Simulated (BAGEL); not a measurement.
# One shape, several levels: BH3O (BH2(OH))

We compute a comparison of 6 runs (HF/def2-SVP, B3LYP/6-31G*, PBE0/def2-SVP, RI-MP2/STO-3G, RI-MP2/def2-SVP) of BH3O (BH2(OH)). 

The results are computed with BAGEL 1.2.2.

3 further runs of the same task are left out: 2 that didn't finish, 1 set aside as unsound or not needed.

## Step 1: The system as given

BH3O has 5 atoms, charge 0, and is taken as a singlet. As SMILES, `[H]B([H])O`. The shape is that of a GFN2-xTB optimisation.

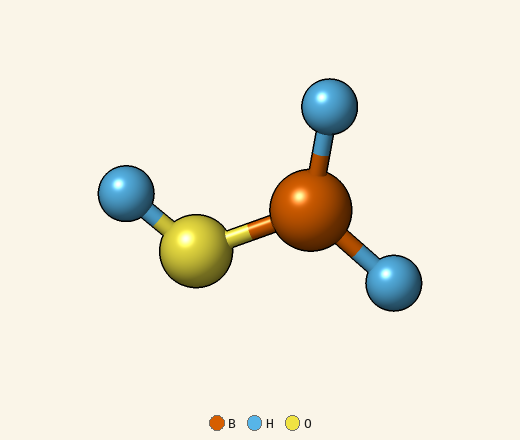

Viewed from a chosen angle; boron orange, hydrogen blue, oxygen yellow.

## Step 2: A single-point energy at HF/def2-SVP (run 1)

Contents of job.json:

```json
{ "bagel": [

{
  "title": "molecule",
  "basis": "svp",
  "df_basis": "qzvpp-jkfit",
  "angstrom": true,
  "geometry": [
    { "atom": "B", "xyz": [    0.270970,    0.302480,   -0.108500 ] },
    { "atom": "H", "xyz": [    1.403550,    0.390040,   -0.395610 ] },
    { "atom": "H", "xyz": [   -0.432910,    1.251360,   -0.080700 ] },
    { "atom": "O", "xyz": [   -0.159420,   -0.918700,    0.174490 ] },
    { "atom": "H", "xyz": [   -1.082200,   -1.025180,    0.410320 ] }
  ]
},
{ "title": "hf", "df": false },
{ "title": "print", "file": "orbitals.molden", "orbitals": true }

]}
```

On the command line:

```
$ BAGEL_NUM_THREADS=1 BAGEL job.json > job.out
```

The log of the run:

```text
* using 1 threads per process

  ===============================================================
  ===============================================================

  *** Geometry ***

  { "atom" : "B", "xyz" : [      0.512059,      0.571604,     -0.205035 ] },
  { "atom" : "H", "xyz" : [      2.652325,      0.737069,     -0.747595 ] },
  { "atom" : "H", "xyz" : [     -0.818081,      2.364728,     -0.152501 ] },
  { "atom" : "O", "xyz" : [     -0.301260,     -1.736091,      0.329738 ] },
  { "atom" : "H", "xyz" : [     -2.045062,     -1.937309,      0.775392 ] },

  Number of auxiliary basis functions:      206

  Since a DF basis is specified, we compute 2- and 3-index integrals:
    o Being stored without compression. Storage requirement is 0.003 GB

  Number of basis functions:       43
  Number of electrons      :       16

    * METHOD: MOLECULE                             0.03

  *** RHF ***

  === Nuclear Repulsion ===
    30.8085109328

      * DIIS with orbital gradients will be used.

  === RHF iteration (svp) ===
      0        -96.34346789          0.04663874           0.03
      1       -100.90539099          0.04977431           0.03
      2       -101.18786880          0.01874933           0.03
      3       -101.24126383          0.00651378           0.03
      4       -101.24819170          0.00143906           0.03
      5       -101.24878504          0.00038912           0.03
      6       -101.24883765          0.00008411           0.03
      7       -101.24883995          0.00002426           0.03
      8       -101.24884009          0.00000350           0.03
      9       -101.24884009          0.00000154           0.03
     10       -101.24884009          0.00000032           0.03
     11       -101.24884009          0.00000005           0.03
     12       -101.24884009          0.00000001           0.03
     13       -101.24884009          0.00000000           0.03
    * SCF iteration converged.

    * Permanent dipole moment:
           (    0.670918,    -0.024905,    -0.157860) a.u.

    * METHOD: HF                                   0.47

    * METHOD: PRINT                                0.00

  ===============================================================
```

Run time: 0.68 s. Hardware: 1 thread of Arm Neoverse V2, shared host.

## Step 3: The energy at B3LYP/6-31G(d) (density fitting with qzvpp-jkfit, spherical functions) (run 2)

Contents of calc.json:

```json
{ "bagel": [

{
  "title": "molecule",
  "basis": "6-31gs.json",
  "df_basis": "qzvpp-jkfit",
  "angstrom": "true",
  "geometry": [
    { "atom": "B", "xyz": [       0.270970,       0.302480,      -0.108500 ] },
    { "atom": "H", "xyz": [       1.403550,       0.390040,      -0.395610 ] },
    { "atom": "H", "xyz": [      -0.432910,       1.251360,      -0.080700 ] },
    { "atom": "O", "xyz": [      -0.159420,      -0.918700,       0.174490 ] },
    { "atom": "H", "xyz": [      -1.082200,      -1.025180,       0.410320 ] }
  ]
},

{ "title": "ks", "xc_func": "b3lyp" },

{ "title": "print", "file": "orbitals.molden", "orbitals": "true" }

]}
```

The basis set 6-31G* is read from a file made from the Basis Set Exchange's data (not shown).

On the command line:

```
$ BAGEL_NUM_THREADS=1 BAGEL calc.json > calc.out
```

The log of the run:

```text
* using 1 threads per process

  ===============================================================
  ===============================================================

  *** Geometry ***

  { "atom" : "B", "xyz" : [      0.512059,      0.571604,     -0.205035 ] },
  { "atom" : "H", "xyz" : [      2.652325,      0.737069,     -0.747595 ] },
  { "atom" : "H", "xyz" : [     -0.818081,      2.364728,     -0.152501 ] },
  { "atom" : "O", "xyz" : [     -0.301260,     -1.736091,      0.329738 ] },
  { "atom" : "H", "xyz" : [     -2.045062,     -1.937309,      0.775392 ] },

  Number of auxiliary basis functions:      206

  Since a DF basis is specified, we compute 2- and 3-index integrals:
    o Being stored without compression. Storage requirement is 0.002 GB

  Number of basis functions:       34
  Number of electrons      :       16

    * METHOD: MOLECULE                             0.03

  *** Kohn-Sham DFT ***

    * Removing 7354 points whose weight is below 1.00e-10
    * Grid points: 67176

  === Nuclear Repulsion ===
    30.8085109328

       - DIIS with orbital gradients will be used.

  === KS iteration (b3lyp / 6-31gs.json) ===
      0        -89.18294305          0.22705872           0.07
      1        -85.19072535          0.19187220           0.06
      2        -89.04817518          0.23664647           0.05
      3        -99.85261033          0.15568745           0.06
      4       -100.68173249          0.12244345           0.05
      5       -101.13836540          0.09765828           0.05
      6       -101.71546048          0.04898432           0.05
      7       -101.88979892          0.01356118           0.05
      8       -101.90304266          0.00126037           0.05
      9       -101.90316736          0.00018644           0.05
     10       -101.90316948          0.00002845           0.05
     11       -101.90316954          0.00000324           0.05
     12       -101.90316954          0.00000026           0.05
     13       -101.90316954          0.00000003           0.06
     14       -101.90316954          0.00000001           0.06
    * SCF iteration converged.

    * Permanent dipole moment:
           (    0.676767,     0.092867,    -0.176342) a.u.

    * METHOD: KS                                   0.99

    * METHOD: PRINT                                0.00

  ===============================================================
```

Wall time 1.2 s (1 thread of Arm Neoverse V2, shared host); peak memory 0.13 GiB.

## Step 4: The energy at B3LYP/6-31G(d) (density fitting with qzvpp-jkfit, Cartesian functions) (run 3)

Contents of calc.json:

```json
{ "bagel": [

{
  "title": "molecule",
  "basis": "6-31gs.json",
  "df_basis": "qzvpp-jkfit",
  "angstrom": "false",
  "cartesian": "true",
  "geometry": [
    { "atom": "B", "xyz": [     0.51205909,     0.57160436,    -0.20503528 ] },
    { "atom": "H", "xyz": [     2.65232510,     0.73706878,    -0.74759455 ] },
    { "atom": "H", "xyz": [    -0.81808134,     2.36472768,    -0.15250090 ] },
    { "atom": "O", "xyz": [    -0.30126014,    -1.73609139,     0.32973831 ] },
    { "atom": "H", "xyz": [    -2.04506161,    -1.93730943,     0.77539242 ] }
  ]
},

{
  "title": "ks",
  "xc_func": "b3lyp"
},

{
  "title": "print",
  "file": "orbitals.molden",
  "orbitals": "true"
}

]}
```

The basis set 6-31G* is read from a file made from the Basis Set Exchange's data (not shown).

On the command line:

```
$ BAGEL_NUM_THREADS=1 BAGEL calc.json > calc.out
```

The log of the run:

```text
* using 1 threads per process

  ===============================================================
  ===============================================================

  Cartesian basis functions are used
  *** Geometry ***

  { "atom" : "B", "xyz" : [      0.512059,      0.571604,     -0.205035 ] },
  { "atom" : "H", "xyz" : [      2.652325,      0.737069,     -0.747595 ] },
  { "atom" : "H", "xyz" : [     -0.818081,      2.364728,     -0.152501 ] },
  { "atom" : "O", "xyz" : [     -0.301260,     -1.736091,      0.329738 ] },
  { "atom" : "H", "xyz" : [     -2.045062,     -1.937309,      0.775392 ] },

  Number of auxiliary basis functions:      242

  Since a DF basis is specified, we compute 2- and 3-index integrals:
    o Being stored without compression. Storage requirement is 0.003 GB

  Number of basis functions:       36
  Number of electrons      :       16

    * METHOD: MOLECULE                             0.04

  *** Kohn-Sham DFT ***

    * Removing 7354 points whose weight is below 1.00e-10
    * Grid points: 67176

  === Nuclear Repulsion ===
    30.8085109565

       - DIIS with orbital gradients will be used.

  === KS iteration (b3lyp / 6-31gs.json) ===
      0        -88.15862230          0.22113726           0.08
      1        -85.01930560          0.19582128           0.06
      2        -88.53208345          0.21173421           0.06
      3       -101.04679340          0.09443608           0.06
      4       -101.40007607          0.07479008           0.06
      5       -101.59066620          0.05918542           0.06
      6       -101.85736161          0.02386047           0.06
      7       -101.90194200          0.00641269           0.06
      8       -101.90491304          0.00058161           0.06
      9       -101.90494849          0.00011103           0.06
     10       -101.90494937          0.00000713           0.06
     11       -101.90494937          0.00000104           0.06
     12       -101.90494937          0.00000036           0.06
     13       -101.90494937          0.00000005           0.07
     14       -101.90494937          0.00000000           0.06
    * SCF iteration converged.

    * Permanent dipole moment:
           (    0.676050,     0.088326,    -0.175498) a.u.

    * METHOD: KS                                   1.05

    * METHOD: PRINT                                0.00

  ===============================================================
```

Wall time 1.3 s (1 thread of Arm Neoverse V2, shared host); peak memory 0.14 GiB.

Runs 4 to 5 aren't shown in full; the table further down has their settings and results.

## Step 5: Energy and gradient at RI-MP2/def2-SVP (density fitting with qzvpp-jkfit, cc-pv5z-ri for correlation) (run 6)

Contents of input.json:

```json
{ "bagel": [

{
  "title": "molecule",
  "basis": "svp",
  "df_basis": "qzvpp-jkfit",
  "angstrom": false,
  "geometry": [
    { "atom": "B", "xyz": [     0.51205909,     0.57160436,    -0.20503528 ] },
    { "atom": "H", "xyz": [     2.65232510,     0.73706878,    -0.74759455 ] },
    { "atom": "H", "xyz": [    -0.81808134,     2.36472768,    -0.15250090 ] },
    { "atom": "O", "xyz": [    -0.30126014,    -1.73609139,     0.32973831 ] },
    { "atom": "H", "xyz": [    -2.04506161,    -1.93730943,     0.77539242 ] }
  ]
},

{
  "title": "force",
  "method": [
    {
      "title": "mp2",
      "ncore": 2,
      "aux_basis": "cc-pv5z-ri"
    }
  ]
}

]}
```

On the command line:

```
$ BAGEL_NUM_THREADS=1 BAGEL input.json > input.out
```

The log of the run:

```text
* using 1 threads per process

  ===============================================================
  ===============================================================

  *** Geometry ***

  { "atom" : "B", "xyz" : [      0.512059,      0.571604,     -0.205035 ] },
  { "atom" : "H", "xyz" : [      2.652325,      0.737069,     -0.747595 ] },
  { "atom" : "H", "xyz" : [     -0.818081,      2.364728,     -0.152501 ] },
  { "atom" : "O", "xyz" : [     -0.301260,     -1.736091,      0.329738 ] },
  { "atom" : "H", "xyz" : [     -2.045062,     -1.937309,      0.775392 ] },

  Number of auxiliary basis functions:      206

  Since a DF basis is specified, we compute 2- and 3-index integrals:
    o Being stored without compression. Storage requirement is 0.003 GB

[... 20 lines left out ...]
    * SCF iteration converged.
[... 1 line left out ...]
    * Permanent dipole moment:
[... 13 lines left out ...]
      MP2 correlation energy:   -0.2778497761
[... 1 line left out ...]
    * Permanent dipole moment: MP2 unrelaxed
[... 2 lines left out ...]
  === Z-vector iteration ===

      0     0.00064370767485           0.00
      1     0.00017533247695           0.00
      2     0.00005587293934           0.00
[... 5 lines of this table left out ...]
      8     0.00000000360244           0.00

    * Permanent dipole moment: MP2 relaxed
           (    0.693689,     0.101897,    -0.181850) a.u.

  * Nuclear energy gradient

    o Atom   0
        x         -0.0001059429
        y         -0.0109693872
        z          0.0019571790
    o Atom   1
        x         -0.0158436754
        y         -0.0019544559
        z          0.0039616622
    o Atom   2
        x          0.0095890102
        y         -0.0096113091
        z         -0.0009795188
    o Atom   3
        x          0.0011796865
        y          0.0274547523
        z         -0.0043594848
    o Atom   4
        x          0.0051809217
        y         -0.0049196001
        z         -0.0005798376

    * METHOD: FORCE                                1.15

  ===============================================================
```

It took 1.4 s on 1 thread of Arm Neoverse V2, shared host; peak memory 0.091 GiB.

## Step 6: All runs side by side

| run | level | integral approximation | Cartesian functions | energy (Eh) | dipole moment (D) | HOMO energy (eV) | LUMO energy (eV) | wall time |
| --- | --- | --- | --- | --- | --- | --- | --- | --- |
| 1 | HF/def2-SVP | none | no | -101.248840 | 1.75 | -12.46 | 3.61 | 0.68 s |
| 2 | B3LYP/6-31G* (density fitting with qzvpp-jkfit, spherical functions) | qzvpp-jkfit | no | -101.903170 | 1.79 | -8.30 | 0.09 | 1.2 s |
| 3 | B3LYP/6-31G* (density fitting with qzvpp-jkfit, Cartesian functions) | qzvpp-jkfit | yes | -101.904949 | 1.79 | -8.30 | 0.09 | 1.3 s |
| 4 | PBE0/def2-SVP (density fitting with qzvpp-jkfit) | qzvpp-jkfit | no | -101.704989 | 1.81 | -8.61 | -0.02 | 1.3 s |
| 5 | RI-MP2/STO-3G (density fitting with qzvpp-jkfit, cc-pv5z-ri for correlation) | qzvpp-jkfit | no | -100.066594 | 1.94 | – | – | 0.86 s |
| 6 | RI-MP2/def2-SVP (density fitting with qzvpp-jkfit, cc-pv5z-ri for correlation) | qzvpp-jkfit | no | -101.526629 | 1.84 | – | – | 1.4 s |

## Step 7: What came out

| quantity | value |
| --- | --- |
| run 6: total energy | -101.52663 Eh |
| run 6: dipole moment (of the density that the program reports) | 1.84 D |
| run 6: correlation energy (2 core orbitals frozen) | -277.8 mEh |
| run 6: largest force on an atom | 1.431 eV/Å |

In words: The dipole moment (its size) runs from 1.75 D (HF/def2-SVP) to 1.94 D (RI-MP2/STO-3G). The two ends differ in method and basis. Over runs 1, 2, 3, 4 the HOMO–LUMO gap runs from 8.39 eV (B3LYP/6-31G*) to 16.08 eV (HF/def2-SVP). Totals of different functionals can't be ranked against each other. In run 5 the basis is minimal, so the values are rough. All runs together took 6.7 s, the longest 1.4 s.
